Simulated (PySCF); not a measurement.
CH₃F: NMR shielding calculation

- system: CH₃F (methyl fluoride)
- method: GIAO PBE0/pcSseg-1 NMR shielding, non-relativistic, gas phase (PySCF 2.14.0)

The geometry comes from this level: PBE0-D3(BJ)/def2-SVP.

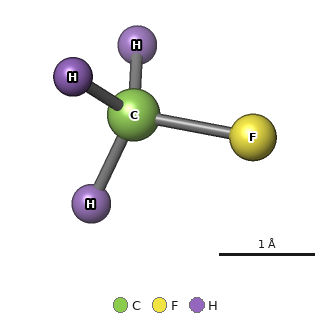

**Figure 1.** The input geometry (ball-and-stick view, seen at a tilt). Bond lengths as drawn: C–F 1.36 Å and C–H 1.10 Å.

## Summary

| quantity | value |
| --- | --- |
| outcome | converged |
| total energy | −139.579304 hartree |
| HOMO | −9.65 eV |
| LUMO | 1.77 eV |
| dipole moment | 1.87 D |
| isotropic shielding, C | 113.5 ppm |
| isotropic shielding, F | 461.8 ppm |
| isotropic shielding, H | 27.0 ppm |
| hardware | 1 CPU thread, shared host |
| wall time | 0.62 s |
| peak memory | 0.36 GiB |

## Input file
```
{"job": {"kind": "nmr", "xc": "PBE0", "basis": "pcSseg-1", "pop": false}, "charge": 0, "multiplicity": 1}
C     -0.041434     0.007445    -0.001162
F      1.300098    -0.174092    -0.162074
H     -0.319931    -0.146490     1.054752
H     -0.322244     1.031524    -0.298881
H     -0.597693    -0.711297    -0.625802
```

The first line tells a small driver script what to run in PySCF; the rest is the geometry in Å.

Command:
```bash
OMP_NUM_THREADS=1 python <driver script> task.json out
```

## Log
```
coarse grid: 4032 points
cycle   1  E = -139.5353575957  dE =  1.135e-02  |g| = 4.037e-01  |ddm| = 1.624e+00
cycle   2  E = -139.5183743539  dE =  1.698e-02  |g| = 5.493e-01  |ddm| = 4.966e-01
cycle   3  E = -139.5607373117  dE = -4.236e-02  |g| = 2.804e-02  |ddm| = 2.755e-01
cycle   4  E = -139.5608627756  dE = -1.255e-04  |g| = 1.064e-02  |ddm| = 2.033e-02
cycle   5  E = -139.5608882291  dE = -2.545e-05  |g| = 2.661e-03  |ddm| = 8.189e-03
cycle   6  E = -139.5608897011  dE = -1.472e-06  |g| = 1.474e-04  |ddm| = 1.738e-03
final grid: 38928 points
cycle   7  E = -139.5792979025  dE = -1.352e-05  |g| = 5.241e-03  |ddm| = 9.117e-03
cycle   8  E = -139.5792954072  dE =  2.495e-06  |g| = 6.643e-03  |ddm| = 6.089e-03
cycle   9  E = -139.5793037286  dE = -8.321e-06  |g| = 6.240e-04  |ddm| = 3.209e-03
cycle  10  E = -139.5793037912  dE = -6.259e-08  |g| = 1.118e-04  |ddm| = 4.307e-04
cycle  11  E = -139.5793037931  dE = -1.886e-09  |g| = 1.000e-05  |ddm| = 5.651e-05
cycle  12  E = -139.5793037931  dE = -1.467e-11  |g| = 6.793e-07  |ddm| = 5.460e-06
```

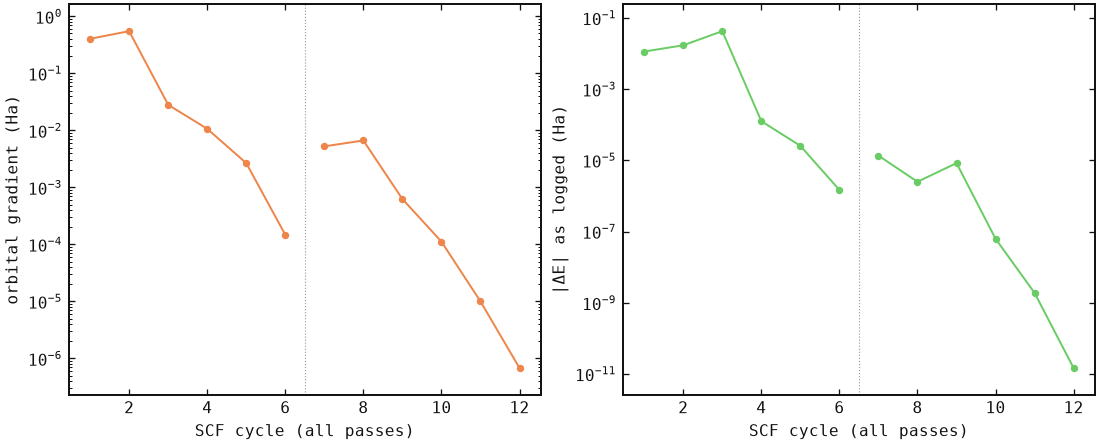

**Figure 2.** Convergence of the self-consistent field: orbital gradient and size of the energy change against the SCF cycle. The dotted line marks the change from a coarse to the final integration grid. The first 6 cycles use a coarse grid, the final grid takes over at cycle 7, and the field converges after 12 cycles in all.

```
converged SCF energy = -139.5793037931

GIAO shielding tensors (ppm)
atom      isotropic    diamagn.    paramagn.     s11        s22        s33       span
  0 C      113.474     243.042    -129.568     80.038     80.051    180.333    100.295
  1 F      461.846     470.815      -8.968    411.103    487.181    487.255     76.153
  2 H       26.979      28.354      -1.374     24.086     24.835     32.017      7.931
  3 H       26.979      28.347      -1.369     24.083     24.835     32.018      7.935
  4 H       26.979      28.348      -1.368     24.085     24.835     32.018      7.933
```

Hardware used: one thread of AMD EPYC 9R14. The machine was shared with other jobs.
